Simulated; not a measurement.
**LuBW3: from a guess to a relaxed structure**

Where does this trial cell of LuBW3 go when cell and atoms are let free?

Method: DFT PBE, scalar-relativistic, plane waves, PAW.

### 1 The structure to begin with

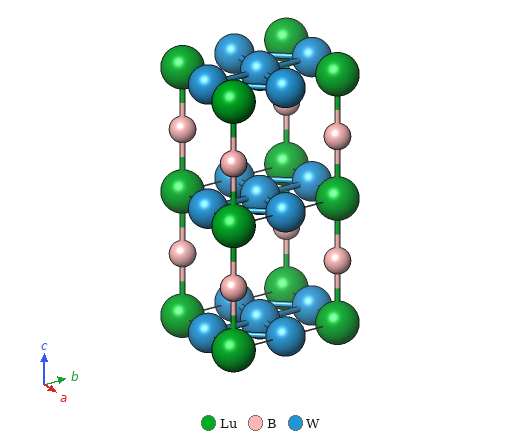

The starting structure, seen slightly off an axis (lutetium green, boron pink, tungsten blue). 1×1×2 cells are drawn. Atoms on the faces are drawn again on the opposite ones.

Structure file:

```
CELL_PARAMETERS angstrom
5.00895 0.00000 0.00000
-2.50448 4.33788 0.00000
0.00000 0.00000 4.04990
ATOMIC_POSITIONS crystal
Lu 0.00000 0.00000 0.00000
B 0.00000 0.00000 0.50000
W 0.50000 0.00000 0.00000
W 0.00000 0.50000 0.00000
W 0.50000 0.50000 0.00000
```

The cell is invented: random cell by space group and Wyckoff sites (P6/mmm, No. 191). Lengths come from tabulated atomic sizes and are only a guess.

### 2 A first look at the guess

input.yaml

```yaml
crystal:
  lattice:
    - [5.00895272, 0.0, 0.0]
    - [-2.50447636, 4.3378803, 0.0]
    - [0.0, 0.0, 4.04990015]
  atoms:
    - { symbol: Lu, position: [0.0, 0.0, 0.0] }
    - { symbol: B, position: [0.0, 0.0, 0.5] }
    - { symbol: W, position: [0.5, 0.0, 0.0] }
    - { symbol: W, position: [0.0, 0.5, 0.0] }
    - { symbol: W, position: [0.5, 0.5, 0.0] }
basis:
  ecutwfc: 420
kpoints:
  mp_grid: { grid: [6, 6, 4] }
hamiltonian:
  xc: pbe
scf:
  occupations: { method: gaussian, width: 0.1 }
  lower_state_search: "off"
output:
  forces: true
  stress: true
  eigenvalues: true
```

The run is started by

```sh
$ dft run input.yaml --threads 1 --pin off --max-ram 2560MiB --backend cpu --events-out ev --progress --plain --runs-dir out
```

What it wrote, shortened:

```text
[...]
SCF converged after 8 iterations
Free energy (F): -46026.478915 eV
[...]
E sigma→0 (E₀):  -46026.461999 eV
Entropy (-TS):   -0.033833 eV (-6.767 meV/atom)
Fermi energy:    16.664837 eV
[...]
--- Forces (eV/Å), atoms counted from 1 ---
  atom   1  Lu     0.00000000     0.00000000     0.00000000
  atom   2  B      0.00000000    -0.00000000     0.00000000
  atom   3  W      0.00000000    -0.00000000     0.00000000
  atom   4  W     -0.00000000    -0.00000000     0.00000000
  atom   5  W     -0.00000000     0.00000000     0.00000000
[...]
--- Stress (GPa, compression-positive) ---
       53.775058      -0.000000       0.000000
       -0.000000      53.775058       0.000000
        0.000000       0.000000      20.752456
  P = ⅓ Tr σ = 42.7675 GPa (427.675 kbar)
--- Band table (eV; the first three rows and the last of 21) ---
[...]
```

It took 5.2 s on 1 thread of Arm Neoverse V2, shared host; peak memory 0.39 GiB.

The probe gives pressure 42.8 GPa, largest force 0.00 eV/Å, gap on this mesh none (metal). A cheap, loose relaxation comes first.

### 3 Coarse relaxation

input.yaml: that of step 2 with these lines changed.

```diff
@@ -24 +24,6 @@
   eigenvalues: true
+relax:
+  adjacent_minimum: "off"
+  f_tol: 0.04
+  max_steps: 70
+  cell: { stress_tol: 0.4 }
```

The run is started by

```sh
$ dft run input.yaml --threads 1 --pin off --max-ram 2560MiB --backend cpu --events-out ev --progress --plain --runs-dir out
```

What it wrote:

```text
Warning: RAYON_NUM_THREADS=1 ignored (pool sized by the plan → 1); use --threads N
Engine: dft, aarch64-unknown-linux-gnu
Pseudopotentials: kind: paw
Pseudopotential: Lu, paw, valence charge 25, recommended cutoff 420 eV (normal), Lu.paw
Pseudopotential: B, paw, valence charge 3, recommended cutoff 420 eV (normal), B.paw
Pseudopotential: W, paw, valence charge 14, recommended cutoff 420 eV (normal), W.paw
Functional definition: PBE
  parameter kappa = 0.804
  parameter beta = 0.06672455060314922
  exchange = pbe_x(kappa = kappa, mu = beta*pi^2/3)
  correlation = pbe_c(beta = beta)
Crystal: 5 atoms, lattice volume = 87.997 Å³
Basis set: ecut = 420 eV, 1687 PW (Γ), exchange–correlation on 72×72×60 points (8 copies of the dense FFT grid, shifted against one another)
Bands: 42, of which v1, the nominal top of the filled ones, is band 35 counted from 1 (34 counted from 0)
Symmetry: 24 space group operations
Space group: P6/mmm (ITA 191), of the structure as read, at distance tolerance 4.4e-5 Å
k-points: 21 of 144
Non-local potential: Lu, projectors of the file, l = 0: 3, l = 1: 2, l = 2: 2, l = 3: 3
Non-local potential: B, projectors of the file, l = 0: 2, l = 1: 2, l = 2: 1
Non-local potential: W, projectors of the file, l = 0: 3, l = 1: 2, l = 2: 2, l = 3: 1
PAW form: soft (Blöchl's): semilocal exchange-correlation on the pseudo side does not see the compensation charge
PAW one-centre angular grid: Lu, 590 points (default); XC on 64 Gauss nodes
PAW one-centre angular grid: B, 110 points (default); XC on 64 Gauss nodes
PAW one-centre angular grid: W, 590 points (default); XC on 64 Gauss nodes
Initial density: superposition of atomic densities (neutral atoms: chi_scale 0, normalization atom), corrected by the library's trained network
Initial wavefunctions: pseudopotential atomic-orbital guess
Functional: x = pbe(κ = 0.804, μ = 0.2195149727645171), c = pbe(β = 0.06672455060314922)
SCF iter   1: F=—  HF=-46026.523726 eV  |F-HF|=—  |Δ(HF+E_count)|=         —  Δρ=1.57e-2  dr2=1.84e-1  ethr=1.77e-3  ⟨swp⟩=6.5  Hψ=4302  notcnv=0
preconditioner: auto → Kerker (q_TF=auto, 2.626 Å⁻¹)  [metal: Δε(μ)=0.003 eV  Ē_g=7.875 eV  σ=0.100 eV  W_gap=0.02  n_scr=26 (ndim 8)  ℏωp=26.3 eV  f_vac=0.000  D(μ)=8.17/eV (n_scr^D=94)]
SCF iter   2: F=—  HF=-46026.490423 eV  |F-HF|=—  |Δ(HF+E_count)|=   3.33e-2  Δρ=7.69e-3  dr2=5.21e-2  ethr=2.62e-4  ⟨swp⟩=2.3  Hψ=1857  notcnv=0  defer=10
SCF iter   3: F=—  HF=-46026.483585 eV  |F-HF|=—  |Δ(HF+E_count)|=   6.84e-3  Δρ=4.22e-3  dr2=1.50e-2  ethr=7.44e-5  ⟨swp⟩=2.8  Hψ=1516  notcnv=0  defer=10
SCF iter   4: F=—  HF=-46026.478927 eV  |F-HF|=—  |Δ(HF+E_count)|=   4.66e-3  Δρ=8.24e-4  dr2=4.80e-4  ethr=2.15e-5  ⟨swp⟩=2.2  Hψ=1724  notcnv=0  defer=12
SCF iter   5: F=—  HF=-46026.478920 eV  |F-HF|=—  |Δ(HF+E_count)|=   6.94e-6  Δρ=2.12e-4  dr2=4.48e-5  ethr=6.86e-7  ⟨swp⟩=3.0  Hψ=1615  notcnv=0  defer=14
SCF iter   6: F=—  HF=-46026.478915 eV  |F-HF|=—  |Δ(HF+E_count)|=   5.26e-6  Δρ=5.35e-5  dr2=3.10e-6  ethr=6.40e-8  ⟨swp⟩=2.0  Hψ=1471  notcnv=0  defer=14
SCF iter   7: F=—  HF=-46026.478916 eV  |F-HF|=—  |Δ(HF+E_count)|=   1.07e-6  Δρ=2.12e-5  dr2=5.02e-7  ethr=4.43e-9  ⟨swp⟩=2.7  Hψ=1545  notcnv=0  defer=14
SCF iter   8: F=-46026.478915 eV  HF=-46026.478915 eV  |F-HF|=3.81e-8  |Δ(HF+E_count)|=   9.03e-8  Δρ=8.59e-6  dr2=6.39e-8  ethr=1.43e-10  ⟨swp⟩=11.8  Hψ=5695  notcnv=0
SCF 1 converged in 8 iterations: F = -46026.478915 eV  dr2 = 6.39e-8
relax step   1: F+E_penalty+E_count = -46026.47891546 eV  Δ(F+E_penalty+E_count) = +0.000e0 eV  max|allowed force component| = 9.961e-29 eV/Å  Δτ_max = 0.0000 Å  P = +42.768 GPa  Ω = 87.997 Å³  (8 SCF iters, dr2 threshold 1.00e-7 eV, accepted)
Crystal: 5 atoms, lattice volume = 98.825 Å³
Basis set: ecut = 420 eV, 1915 PW (Γ), exchange–correlation on 72×72×60 points (8 copies of the dense FFT grid, shifted against one another)
Initial density: handed on by an earlier stage of this run
Initial wavefunctions: those handed on with the density
iter 1 solved again at ethr=1.09e-3 eV; its pass at ethr=3.10e-3 eV (dr2=7.63e-1 eV) is discarded
SCF iter   1: F=—  HF=-46028.755890 eV  |F-HF|=—  |Δ(HF+E_count)|=         —  Δρ=1.56e-2  dr2=7.66e-1  ethr=1.09e-3  ⟨swp⟩=2.0  Hψ=6805  notcnv=0
preconditioner: auto → Kerker (q_TF=auto, 2.576 Å⁻¹)  [metal: Δε(μ)=0.032 eV  Ē_g=4.243 eV  σ=0.100 eV  W_gap=0.18  n_scr=26 (ndim 8)  ℏωp=23.0 eV  f_vac=0.000  D(μ)=8.29/eV (n_scr^D=94)]
SCF iter   2: F=—  HF=-46028.640172 eV  |F-HF|=—  |Δ(HF+E_count)|=   1.16e-1  Δρ=9.00e-3  dr2=2.80e-1  ethr=1.09e-3  ⟨swp⟩=2.5  Hψ=1134  notcnv=0
SCF iter   3: F=—  HF=-46028.591001 eV  |F-HF|=—  |Δ(HF+E_count)|=   4.92e-2  Δρ=3.90e-3  dr2=3.95e-2  ethr=4.00e-4  ⟨swp⟩=3.6  Hψ=1683  notcnv=0
SCF iter   4: F=—  HF=-46028.587866 eV  |F-HF|=—  |Δ(HF+E_count)|=   3.13e-3  Δρ=2.43e-3  dr2=1.11e-2  ethr=5.65e-5  ⟨swp⟩=3.2  Hψ=1998  notcnv=0  defer=7
SCF iter   5: F=—  HF=-46028.584962 eV  |F-HF|=—  |Δ(HF+E_count)|=   2.90e-3  Δρ=1.29e-3  dr2=4.35e-3  ethr=1.59e-5  ⟨swp⟩=3.1  Hψ=1936  notcnv=0  defer=7
SCF iter   6: F=—  HF=-46028.583914 eV  |F-HF|=—  |Δ(HF+E_count)|=   1.05e-3  Δρ=4.47e-4  dr2=3.58e-4  ethr=6.21e-6  ⟨swp⟩=2.4  Hψ=1610  notcnv=0  defer=7
SCF iter   7: F=—  HF=-46028.583951 eV  |F-HF|=—  |Δ(HF+E_count)|=   3.71e-5  Δρ=1.42e-4  dr2=1.91e-5  ethr=5.12e-7  ⟨swp⟩=3.1  Hψ=1944  notcnv=0  defer=7
SCF iter   8: F=—  HF=-46028.583958 eV  |F-HF|=—  |Δ(HF+E_count)|=   7.05e-6  Δρ=2.95e-5  dr2=9.57e-7  ethr=2.72e-8  ⟨swp⟩=3.1  Hψ=2008  notcnv=0  defer=7
SCF iter   9: F=-46028.583958 eV  HF=-46028.583959 eV  |F-HF|=5.05e-8  |Δ(HF+E_count)|=   5.98e-7  Δρ=1.11e-5  dr2=1.01e-7  ethr=7.14e-10  ⟨swp⟩=12.8  Hψ=5897  notcnv=0
SCF 2 converged in 9 iterations: F = -46028.583958 eV  dr2 = 1.01e-7
relax step   2: F+E_penalty+E_count = -46028.58395850 eV  Δ(F+E_penalty+E_count) = -2.105e0 eV  max|allowed force component| = 1.441e-29 eV/Å  Δτ_max = 0.0000 Å  P = +16.524 GPa  Ω = 98.825 Å³  energy of the carried Pulay correction = -6.107e-3 eV  (9 SCF iters, dr2 threshold 5.00e-7 eV, accepted)
Crystal: 5 atoms, lattice volume = 108.881 Å³
Basis set: ecut = 420 eV, 2121 PW (Γ), exchange–correlation on 72×72×60 points (8 copies of the dense FFT grid, shifted against one another)
iter 1 solved again at ethr=1.12e-3 eV; its pass at ethr=3.10e-3 eV (dr2=7.84e-1 eV) is discarded
SCF iter   1: F=—  HF=-46029.383111 eV  |F-HF|=—  |Δ(HF+E_count)|=         —  Δρ=1.47e-2  dr2=7.85e-1  ethr=1.12e-3  ⟨swp⟩=1.9  Hψ=6517  notcnv=0
preconditioner: auto → Kerker (q_TF=auto, 2.535 Å⁻¹)  [metal: Δε(μ)=0.036 eV  Ē_g=3.945 eV  σ=0.100 eV  W_gap=0.20  n_scr=26 (ndim 8)  ℏωp=21.9 eV  f_vac=0.009  D(μ)=7.44/eV (n_scr^D=70)]
SCF iter   2: F=—  HF=-46029.279124 eV  |F-HF|=—  |Δ(HF+E_count)|=   1.04e-1  Δρ=7.74e-3  dr2=2.40e-1  ethr=1.12e-3  ⟨swp⟩=2.4  Hψ=1175  notcnv=0
SCF iter   3: F=—  HF=-46029.243892 eV  |F-HF|=—  |Δ(HF+E_count)|=   3.52e-2  Δρ=2.12e-3  dr2=1.21e-2  ethr=3.43e-4  ⟨swp⟩=3.0  Hψ=1629  notcnv=0  defer=1
SCF iter   4: F=—  HF=-46029.243206 eV  |F-HF|=—  |Δ(HF+E_count)|=   6.86e-4  Δρ=1.28e-3  dr2=4.31e-3  ethr=1.72e-5  ⟨swp⟩=3.2  Hψ=2042  notcnv=0  defer=3
SCF iter   5: F=—  HF=-46029.241731 eV  |F-HF|=—  |Δ(HF+E_count)|=   1.47e-3  Δρ=1.01e-3  dr2=1.35e-3  ethr=6.15e-6  ⟨swp⟩=3.0  Hψ=1969  notcnv=0  defer=3
SCF iter   6: F=—  HF=-46029.241348 eV  |F-HF|=—  |Δ(HF+E_count)|=   3.84e-4  Δρ=3.16e-4  dr2=1.44e-4  ethr=1.93e-6  ⟨swp⟩=3.1  Hψ=1968  notcnv=0  defer=3
SCF iter   7: F=—  HF=-46029.241378 eV  |F-HF|=—  |Δ(HF+E_count)|=   3.05e-5  Δρ=1.08e-4  dr2=1.77e-5  ethr=2.06e-7  ⟨swp⟩=3.0  Hψ=1853  notcnv=0  defer=3
SCF iter   8: F=—  HF=-46029.241388 eV  |F-HF|=—  |Δ(HF+E_count)|=   9.97e-6  Δρ=2.40e-5  dr2=5.26e-7  ethr=2.53e-8  ⟨swp⟩=3.0  Hψ=1817  notcnv=0  defer=3
SCF iter   9: F=-46029.241389 eV  HF=-46029.241389 eV  |F-HF|=2.42e-7  |Δ(HF+E_count)|=   7.95e-7  Δρ=7.21e-6  dr2=6.63e-8  ethr=7.14e-10  ⟨swp⟩=11.2  Hψ=5255  notcnv=0
SCF 3 converged in 9 iterations: F = -46029.241389 eV  dr2 = 6.63e-8
relax step   3: F+E_penalty+E_count = -46029.24138863 eV  Δ(F+E_penalty+E_count) = -6.574e-1 eV  max|allowed force component| = 6.995e-30 eV/Å  Δτ_max = 0.0000 Å  P = +5.174 GPa  Ω = 108.881 Å³  energy of the carried Pulay correction = -1.104e-2 eV  (9 SCF iters, dr2 threshold 5.00e-7 eV, accepted)
[... 13 lines left out ...]
relax step   4: F+E_penalty+E_count = -46029.41576078 eV  Δ(F+E_penalty+E_count) = -1.744e-1 eV  max|allowed force component| = 2.209e-29 eV/Å  Δτ_max = 0.0000 Å  P = +1.204 GPa  Ω = 115.591 Å³  energy of the carried Pulay correction = -1.396e-2 eV  (8 SCF iters, dr2 threshold 5.00e-7 eV, accepted)
[... 12 lines left out ...]
relax step   5: F+E_penalty+E_count = -46029.43724891 eV  Δ(F+E_penalty+E_count) = -2.149e-2 eV  max|allowed force component| = 7.622e-30 eV/Å  Δτ_max = 0.0000 Å  P = +0.011 GPa  Ω = 118.458 Å³  energy of the carried Pulay correction = -1.513e-2 eV  (7 SCF iters, dr2 threshold 5.00e-7 eV, accepted)
[... 12 lines left out ...]
relax step   6: F+E_penalty+E_count = -46029.46536629 eV  Δ(F+E_penalty+E_count) = -2.812e-2 eV  max|allowed force component| = 1.060e-29 eV/Å  Δτ_max = 0.0000 Å  P = +0.238 GPa  Ω = 118.458 Å³  stress off target by 8.00e-1 GPa  SCF on the basis re-selected at this cell (its energy is not comparable with the rows above)  (7 SCF iters)
[... 12 lines left out ...]
relax step   7: F+E_penalty+E_count = -46029.46785508 eV  Δ(F+E_penalty+E_count) = -2.489e-3 eV  max|allowed force component| = 5.338e-30 eV/Å  Δτ_max = 0.0000 Å  P = +0.013 GPa  Ω = 119.371 Å³  energy of the carried Pulay correction = -3.008e-4 eV  (6 SCF iters, dr2 threshold 5.00e-7 eV, accepted)
iter 1 solved again at ethr=5.65e-7 eV; its pass at ethr=3.10e-3 eV (dr2=3.96e-4 eV) is discarded
SCF iter   1: F=—  HF=-46029.468083 eV  |F-HF|=—  |Δ(HF+E_count)|=         —  Δρ=7.26e-5  dr2=2.98e-7  ethr=5.65e-7  ⟨swp⟩=4.2  Hψ=6966  notcnv=0
eigensolver tolerance schedule: the retry pair's looser diagonalisation over-reported the residual by 1328.36 of it (diagonalisation noise at 0.32 of the residual, at the tolerance the schedule requests for it); recorded, not acted on — ethr = c·dr2/N_el stays at c = 1.0e-1
preconditioner: auto → LDOS  [metal: Δε(μ)=0.031 eV  Ē_g=3.917 eV  σ=0.100 eV  W_gap=0.17  n_scr=26 (ndim 8)  ℏωp=21.0 eV  f_vac=0.056  D(μ)=7.32/eV (n_scr^D=70)  β→1.0]
SCF iter   2: F=—  HF=-46029.468154 eV  |F-HF|=—  |Δ(HF+E_count)|=   7.11e-5  Δρ=2.37e-5  dr2=4.89e-7  ethr=4.25e-10  ⟨swp⟩=3.6  Hψ=2464  notcnv=0
SCF iter   3: F=—  HF=-46029.468153 eV  |F-HF|=—  |Δ(HF+E_count)|=   2.58e-7  Δρ=1.26e-5  dr2=1.39e-7  ethr=4.25e-10  ⟨swp⟩=3.0  Hψ=1711  notcnv=0
SCF iter   4: F=—  HF=-46029.468153 eV  |F-HF|=—  |Δ(HF+E_count)|=   7.85e-8  Δρ=2.94e-6  dr2=8.99e-9  ethr=1.98e-10  ⟨swp⟩=2.4  Hψ=1564  notcnv=0
SCF iter   5: F=-46029.468153 eV  HF=-46029.468153 eV  |F-HF|=1.89e-10  |Δ(HF+E_count)|=   4.85e-9  Δρ=5.55e-7  dr2=4.85e-10  ethr=4.57e-12  ⟨swp⟩=8.1  Hψ=5099  notcnv=0
SCF 8 converged in 5 iterations: F = -46029.468153 eV  dr2 = 4.85e-10
relax step   8: F+E_penalty+E_count = -46029.46815324 eV  Δ(F+E_penalty+E_count) = -2.982e-4 eV  max|allowed force component| = 1.538e-29 eV/Å  Δτ_max = 0.0000 Å  P = +0.013 GPa  Ω = 119.371 Å³  stress off target by 1.60e-1 GPa  SCF on the basis re-selected at this cell (its energy is not comparable with the rows above)  (5 SCF iters)
basis re-selected at this cell: Δ(F+E_penalty+E_count) = -2.982e-4 eV, ΔP = -0.000 GPa vs the last step (what re-selecting the basis moved, of the pressure what is left beyond the Pulay correction that the steps carried, after the strain that the cell walked since its last selection, with what the two solves' SCF thresholds leave and, on support functions, any second-order correction that the steps lacked; it is no measure of the basis error at this ecutwfc). This SCF's stress stands 1.60e-1 GPa from its target on what of the cell is left free (relax.cell.stress_tol is 4.00e-1 GPa) and its largest allowed force component is 1.54e-29 eV/Å (relax.f_tol is 4.00e-2 eV/Å): within both
SCF converged after 5 iterations
Free energy (F): -46029.468153 eV
Harris-Foulkes:  -46029.468153 eV  (|F-HF|=1.89e-10)
Internal energy: -46029.431534 eV  (E = F + TS)
E sigma→0 (E₀):  -46029.449844 eV
Entropy (-TS):   -0.036619 eV (-7.324 meV/atom)
Fermi energy:    11.222575 eV
--- Per-component energies (eV) ---
  E_band       = -713.677475
  E_kinetic    = 1806.174633
  E_local      = -12516.028202  (includes V_loc(G=0)·N_el)
  E_nonlocal   = 598.033823
  E_hartree    = 5213.515157
  E_xc         = -1041.693694
  E_vxc        = -1000.575248  (∫ρ·V_xc dr)
  E_paw        = -33141.162270  (= ΣΔE_a)
  E_vpaw       = -28.314467  (= ΣTr[D̂ρ^β])
  E_aug_tail   = -0.000147  (compensation charges beyond the density's cutoff)
  E_ewald      = -6948.270833
  E_smearing   = -0.036619  (= −TS)
  E_closure    = -0.000000  (closes the sum)
  Σ components = -46029.468153   (vs F -46029.468153, Δ=0.00e0)
--- Forces (eV/Å), atoms counted from 1 ---
  atom   1  Lu    -0.00000000     0.00000000     0.00000000
  atom   2  B      0.00000000     0.00000000     0.00000000
  atom   3  W      0.00000000    -0.00000000     0.00000000
  atom   4  W     -0.00000000    -0.00000000     0.00000000
  atom   5  W     -0.00000000    -0.00000000     0.00000000
  max |Σ_I F_I| component: 2.83e-29 eV/Å
--- Stress (GPa, compression-positive) ---
       -0.061441      -0.000000       0.000000
        0.000000      -0.061441       0.000000
        0.000000       0.000000       0.160386
  P = ⅓ Tr σ = 0.0125 GPa (0.125 kbar)
--- Band table (eV; the first three rows and the last of 21) ---
  k-point 0: bands = ["-62.6809", "-62.5839", "-62.5839", "-43.3676", "-27.4520", "-27.1589", "-27.1589", "-27.1520", "-27.0025", "-27.0025", "-26.5279", "-26.2443", "-26.2443", "-14.2541", "-14.2541", "-14.1345", "3.9991", "5.9505", "7.0396", "7.0396", "7.4969", "7.4972", "7.5102", "7.5167", "7.5504", "7.5504", "7.5652", "7.5652", "8.6863", "9.1811", "9.1811", "9.9856", "11.6095", "11.6095", "11.6319", "11.6319", "11.8764", "11.8764", "12.0245", "13.3365", "13.7565", "14.0739"]
  k-point 1: bands = ["-62.6809", "-62.5839", "-62.5839", "-43.3676", "-27.4519", "-27.1589", "-27.1589", "-27.1527", "-27.0030", "-27.0030", "-26.5279", "-26.2442", "-26.2442", "-14.2532", "-14.2532", "-14.1388", "4.4067", "6.0468", "7.0622", "7.0622", "7.3428", "7.4971", "7.5102", "7.5612", "7.5612", "7.5641", "7.5641", "7.5912", "8.5417", "8.6876", "8.6876", "10.3326", "10.8107", "11.8746", "11.8746", "11.9876", "11.9876", "12.5144", "12.5144", "13.3082", "14.1001", "14.1001"]
  k-point 2: bands = ["-62.6809", "-62.5839", "-62.5839", "-43.3676", "-27.4518", "-27.1588", "-27.1588", "-27.1535", "-27.0035", "-27.0035", "-26.5279", "-26.2442", "-26.2442", "-14.2524", "-14.2524", "-14.1431", "4.9336", "6.2608", "7.0639", "7.0844", "7.0844", "7.4974", "7.5103", "7.5629", "7.5629", "7.5777", "7.5777", "7.6307", "8.3368", "8.3368", "8.4105", "9.4776", "11.5069", "11.8810", "11.8810", "12.5004", "12.5004", "12.5871", "13.2688", "13.2688", "13.2802", "14.3381"]
  k-point 20: bands = ["-62.6326", "-62.6326", "-62.5840", "-43.3705", "-27.0787", "-27.0787", "-27.0272", "-27.0272", "-27.0039", "-26.9993", "-26.6839", "-26.6839", "-26.3799", "-14.3653", "-14.3653", "-14.1485", "6.2922", "7.3431", "7.3901", "7.5173", "7.5173", "7.5305", "7.5305", "7.5465", "8.1928", "8.1928", "8.4773", "9.0637", "9.0637", "9.3759", "10.0120", "10.0120", "10.1843", "10.1843", "10.6216", "10.9778", "11.0679", "11.0679", "11.5358", "11.5358", "12.6310", "13.0571"]
--- Relaxed structure (6 steps of the walk, 6 accepted, 2 SCFs on fresh bases) ---
  F+E_penalty+E_count = -46029.46815324 eV   max|allowed force component| = 1.538e-29 eV/Å   (the final SCF, on the basis selected at the relaxed cell)
  cell:  # Å, volume = 119.3709 Å³
    - [5.436246483331251, 2.3134486851389795e-33, 6.651164969774565e-33]
    - [-2.7181232416656256, 4.7079275557986815, -3.826458817807798e-33]
    - [5.377681826988132e-33, -4.676245066946202e-34, 4.664119093946777]
  atoms:
    - { symbol: Lu, position: [-8.222374980909087e-34, 8.200902660978509e-35, 2.635549485807631e-82] }
    - { symbol: B, position: [-1.4685253203298572e-34, 2.578318473703949e-36, 0.5] }
    - { symbol: W, position: [0.5, -1.1951604512411513e-34, 8.552847072295026e-50] }
    - { symbol: W, position: [3.85410504141889e-67, 0.5, -8.552847072295026e-50] }
    - { symbol: W, position: [0.5, 0.5, 8.552847072295026e-50] }
```

Run time: 55 s. Hardware: 1 thread of Arm Neoverse V2, shared host; peak memory 0.44 GiB.

Step by step:

| step | E - E(step 1) (eV/cell) | largest force component (eV/Å) | pressure (GPa) | volume (Å³) |
| --- | --- | --- | --- | --- |
| 1 | 0.0000 | 0.0000 | 42.77 | 88.00 |
| 2 | -2.1050 | 0.0000 | 16.52 | 98.82 |
| 3 | -2.7625 | 0.0000 | 5.17 | 108.88 |
| 4 | -2.9368 | 0.0000 | 1.20 | 115.59 |
| 5 | -2.9583 | 0.0000 | 0.01 | 118.46 |
| 6 | -2.9865 | 0.0000 | 0.24 | 118.46 |
| 7 | -2.9889 | 0.0000 | 0.01 | 119.37 |
| 8 | -2.9892 | 0.0000 | 0.01 | 119.37 |

Step 1 is the start. Steps 6, 8 each repeat the geometry before them on a plane-wave basis chosen anew, so the energy can jump there without any move.

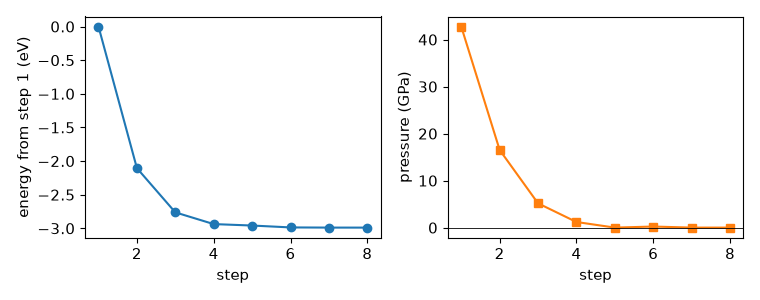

Energy and pressure along the relaxation.

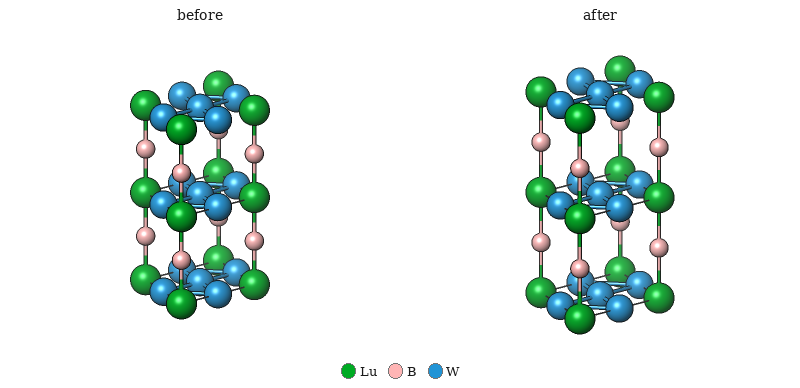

The structure before (left) and after (right) the relaxation, drawn at the same scale.

|  | before | after | change |
| --- | --- | --- | --- |
| a (Å) | 5.009 | 5.436 | +8.5 % |
| b (Å) | 5.009 | 5.436 | +8.5 % |
| c (Å) | 4.050 | 4.664 | +15.2 % |
| volume (Å³/atom) | 17.60 | 23.87 | +35.7 % |
| shortest distance (Å) | 2.025 | 2.332 | +15.2 % |
| space group (0.01 Å) | P6/mmm | P6/mmm | same |

The run keeps the 24 symmetry operations of the start, so it could not have lowered the symmetry.

(Continued in part 2 of 2.)
